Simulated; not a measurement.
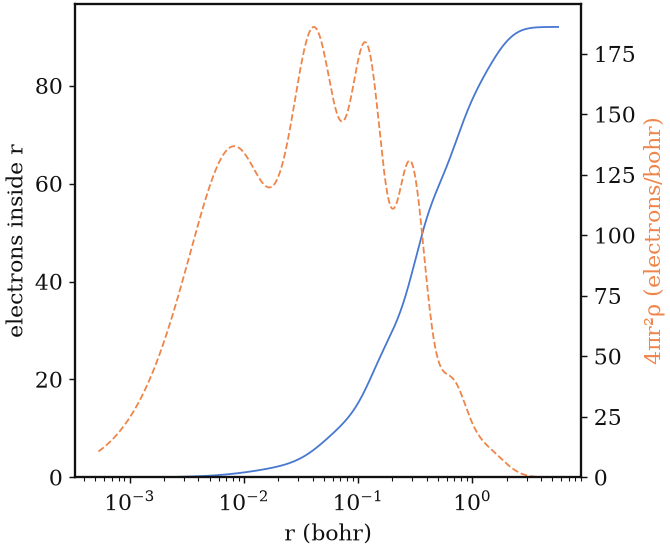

The Pu²⁺ ion; electrons: [Rn] 5f6 (high spin). The calculation used the in-house radial solver at this level: scalar-relativistic Kohn-Sham, SCAN, spin-polarised, spherical densities, finite nucleus.

The plot shows the number of electrons inside radius r (solid) and the radial density 4πr²ρ (dashed).

What does the plot show?

Answer. The count levels off at 92 electrons. Half of them lie within 0.331 bohr, 90 % within 1.33 bohr and 99 % within 2.58 bohr. The radial density has minima at 0.0167, 0.0724 and 0.201 bohr, where the count stands at 1.8, 10.8 and 30.1; these part the shells that the density resolves.

The run behind this took 0.39 s on one thread (processor not recorded).
